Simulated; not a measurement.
# Run report: GaP, single-point calculation

GaP (Fm-3m, 2 atoms in the cell), computed with DFT, PBEsol, plane waves, PAW, no spin polarisation.

The structure was built on a prototype by a generator. Some settings of this run were made unusual or wrong on purpose. The geometry comes from this level: r2SCAN. Figures and captions count atoms from 1; the log counts them from 0 in places.

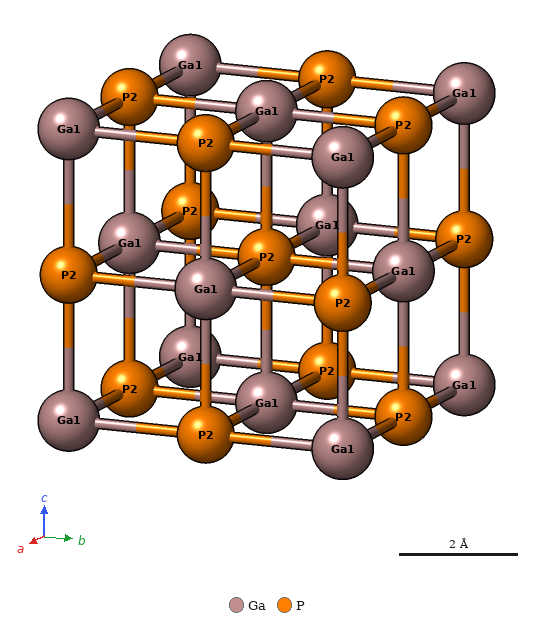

Fig. 1: The structure (ball-and-stick view of the cell 4 times as large as that of the calculation, set on its symmetry axes, seen slightly off an axis; atoms are numbered from 1 in the order of the input). An atom can appear more than once, as a periodic image. Near neighbours in the periodic cell (some may lie outside the picture): Ga has 6 P at 2.56 Å; P has 6 Ga at 2.56 Å.

## The input
```yaml
crystal:
  lattice:
    - [0.0, 2.5585353464, 2.5585353464]
    - [2.5585353464, 0.0, 2.5585353464]
    - [2.5585353464, 2.5585353464, 0.0]
  atoms:
    - { symbol: Ga, position: [0.0, 0.0, 0.0] }
    - { symbol: P, position: [0.5, 0.5, 0.5] }
kpoints:
  mp_grid: { grid: [6, 6, 6] }
hamiltonian:
  xc: pbesol
scf:
  occupations: { method: gaussian, width: 1.5 }
  n_extra_bands: 4
output:
  forces: true
  stress: true
  eigenvalues: true
```

Command:
```bash
dft run input.yaml --threads 4 --pin off --max-ram 3686MiB --backend cpu --events-out ev --progress --plain --runs-dir out
```

## Log
```
scf.n_extra_bands = 4 over 9 filled bands (N_el = 18.0): the run solves 13 bands
Engine: dft, aarch64-unknown-linux-gnu
Pseudopotentials: kind: paw
Pseudopotential: Ga, paw, valence charge 13, recommended cutoff 420 eV (normal), Ga.paw
Pseudopotential: P, paw, valence charge 5, recommended cutoff 420 eV (normal), P.paw
Functional definition: PBEsol
  exchange = pbesol_x
  correlation = pbesol_c
Crystal: 2 atoms, lattice volume = 33.497 Å³
Basis set: ecut = 420 eV, 645 PW (Γ), exchange–correlation on 50×50×50 points (8 copies of the dense FFT grid, shifted against one another)
Bands: 13, of which v1, the nominal top of the filled ones, is band 9 counted from 1 (8 counted from 0)
Symmetry: 48 space group operations
Space group: Fm-3m (ITA 225), of the structure as read, at distance tolerance 3.2e-5 Å
k-points: 16 of 216
Non-local potential: Ga, projectors of the file, l = 0: 2, l = 1: 2, l = 2: 3, l = 3: 1
Non-local potential: P, projectors of the file, l = 0: 2, l = 1: 2, l = 2: 2
PAW form: soft (Blöchl's): semilocal exchange-correlation on the pseudo side does not see the compensation charge
PAW frozen core: Ga, regenerated for the run's functional, and the local potential with it (the file was generated under x = pbe(κ = 0.804, μ = 0.2195149727645171), c = pbe(β = 0.06672455060314922))
PAW frozen core: P, regenerated for the run's functional, and the local potential with it (the file was generated under x = pbe(κ = 0.804, μ = 0.2195149727645171), c = pbe(β = 0.06672455060314922))
PAW one-centre angular grid: Ga, 590 points (default); XC on 64 Gauss nodes
PAW one-centre angular grid: P, 110 points (default); XC on 64 Gauss nodes
Initial density: superposition of atomic densities (neutral atoms: chi_scale 0, normalization atom), corrected by the library's trained network
Initial wavefunctions: pseudopotential atomic-orbital guess
Functional: x = pbesol(κ = 0.804, μ = 0.12345679012345678), c = pbesol(β = 0.046)
SCF iter   1: F=—  HF=-4483.834856 eV  |F-HF|=—  |Δ(HF+E_count)|=         —  Δρ=7.90e-3  dr2=2.52e-2  ethr=1.77e-3  ⟨swp⟩=4.6  Hψ=1105  notcnv=0
preconditioner: auto → Kerker (q_TF=auto, 2.460 Å⁻¹)  [metal: Δε(μ)=0.145 eV  Ē_g=15.648 eV  σ=1.500 eV  W_gap=0.05  n_scr=14 (ndim 8)  ℏωp=27.2 eV  f_vac=0.000  D(μ)=0.76/eV (n_scr^D=0)]
SCF iter   2: F=—  HF=-4483.828289 eV  |F-HF|=—  |Δ(HF+E_count)|=   6.57e-3  Δρ=4.69e-3  dr2=7.49e-3  ethr=1.40e-4  ⟨swp⟩=1.0  Hψ=336  notcnv=0
SCF iter   3: F=—  HF=-4483.826698 eV  |F-HF|=—  |Δ(HF+E_count)|=   1.59e-3  Δρ=1.79e-3  dr2=5.41e-4  ethr=4.16e-5  ⟨swp⟩=2.0  Hψ=360  notcnv=0
SCF iter   4: F=—  HF=-4483.826074 eV  |F-HF|=—  |Δ(HF+E_count)|=   6.24e-4  Δρ=6.49e-4  dr2=6.11e-5  ethr=3.01e-6  ⟨swp⟩=2.2  Hψ=352  notcnv=0
SCF iter   5: F=—  HF=-4483.826065 eV  |F-HF|=—  |Δ(HF+E_count)|=   8.76e-6  Δρ=2.22e-4  dr2=1.17e-5  ethr=3.40e-7  ⟨swp⟩=2.0  Hψ=335  notcnv=0
SCF iter   6: F=—  HF=-4483.826061 eV  |F-HF|=—  |Δ(HF+E_count)|=   3.66e-6  Δρ=8.15e-5  dr2=1.61e-6  ethr=6.49e-8  ⟨swp⟩=2.1  Hψ=318  notcnv=0
SCF iter   7: F=—  HF=-4483.826061 eV  |F-HF|=—  |Δ(HF+E_count)|=   1.77e-7  Δρ=3.13e-5  dr2=1.95e-7  ethr=8.94e-9  ⟨swp⟩=2.4  Hψ=365  notcnv=0
SCF iter   8: F=-4483.826061 eV  HF=-4483.826061 eV  |F-HF|=5.53e-10  |Δ(HF+E_count)|=   1.33e-7  Δρ=1.23e-6  dr2=5.59e-10  ethr=5.56e-10  ⟨swp⟩=7.0  Hψ=1092  notcnv=0
SCF 1 converged in 8 iterations: F = -4483.826061 eV  dr2 = 5.59e-10
  greatest PAW one-centre occupation: 0.994 electrons in one spin orbital (limit 2), on the Ga atom at site 0 (counted from 0), in its partial waves of l = 2
```

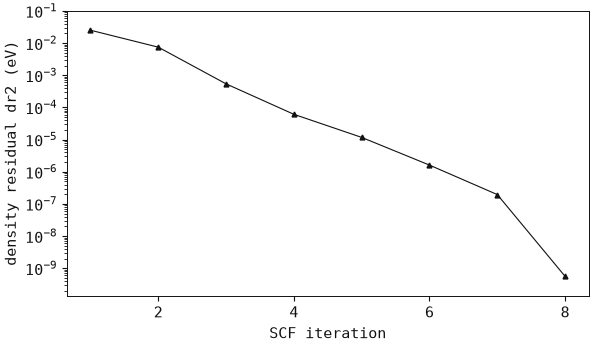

Fig. 2: Convergence of the self-consistent field: density residual dr2 against the SCF iteration. The residual falls at every step.

```
SCF converged after 8 iterations
Free energy (F): -4483.826061 eV
Harris-Foulkes:  -4483.826061 eV  (|F-HF|=5.53e-10)
Internal energy: -4482.974858 eV  (E = F + TS)
E sigma→0 (E₀):  -4483.400460 eV
Entropy (-TS):   -0.851202 eV (-425.601 meV/atom)
Fermi energy:    9.716493 eV
--- Per-component energies (eV) ---
  E_band       = -15.836027
  E_kinetic    = 186.119594
  E_local      = -1967.527788  (includes V_loc(G=0)·N_el)
  E_nonlocal   = 459.739735
  E_hartree    = 921.603150
  E_xc         = -129.808434
  E_vxc        = -119.171136  (∫ρ·V_xc dr)
  E_paw        = -2503.191247  (= ΣΔE_a)
  E_vpaw       = -418.203625  (= ΣTr[D̂ρ^β])
  E_aug_tail   = -0.000107  (compensation charges beyond the density's cutoff)
  E_ewald      = -1450.818836
  E_core_change = 0.909074  (= ΣΔE_core)
  E_smearing   = -0.851202  (= −TS)
  E_closure    = -0.000000  (closes the sum)
  Σ components = -4483.826061   (vs F -4483.826061, Δ=0.00e0)
--- Forces (eV/Å), atoms counted from 1 ---
  atom   1  Ga    -0.00000000     0.00000000     0.00000000
  atom   2  P      0.00000000    -0.00000000    -0.00000000
  max |Σ_I F_I| component: 7.89e-31 eV/Å
--- Stress (GPa, compression-positive) ---
        0.468390      -0.000000       0.000000
       -0.000000       0.468390      -0.000000
        0.000000      -0.000000       0.468390
  P = ⅓ Tr σ = 0.4684 GPa (4.684 kbar)
--- Band table (eV; the first three rows and the last of 16) ---
  k-point 0: bands = ["-5.0697", "-5.0697", "-5.0443", "-5.0443", "-5.0443", "-3.8828", "9.5247", "9.5247", "9.5247", "11.1895", "16.5234", "16.5234", "16.5234"]
  k-point 1: bands = ["-5.0787", "-5.0787", "-5.0468", "-5.0327", "-5.0327", "-3.4576", "6.8073", "9.4956", "9.4956", "12.7606", "15.5197", "15.5197", "15.8359"]
  k-point 2: bands = ["-5.1004", "-5.1004", "-5.0554", "-5.0058", "-5.0058", "-2.2399", "3.5150", "9.5688", "9.5688", "12.8151", "13.3851", "13.3851", "15.2272"]
  k-point 15: bands = ["-5.2563", "-5.0634", "-5.0581", "-5.0023", "-4.9711", "0.3106", "4.0682", "4.1058", "5.5788", "10.5287", "14.9342", "15.9946", "19.1288"]
```

## Outcome

| quantity | value |
| --- | --- |
| outcome | converged |
| space group (tolerance 0.01 Å) | Fm-3m (225) |
| electrons treated | 18 |
| free energy | −4483.8261 eV |
| Fermi energy | 9.716 eV |
| band gap | none (metallic) |
| pressure | 0.47 GPa |
| largest force (length of the vector) | under 0.001 eV/Å |
| hardware | 4 threads of Arm Neoverse N1, 54 GiB of memory available, shared host |
| wall time | 0.74 s (CPU time 1.6 s) |
| peak memory | 0.28 GiB |

Some settings of this run were drawn to be unusual or wrong. It converged; results that depend on the unusual settings are not reference values.
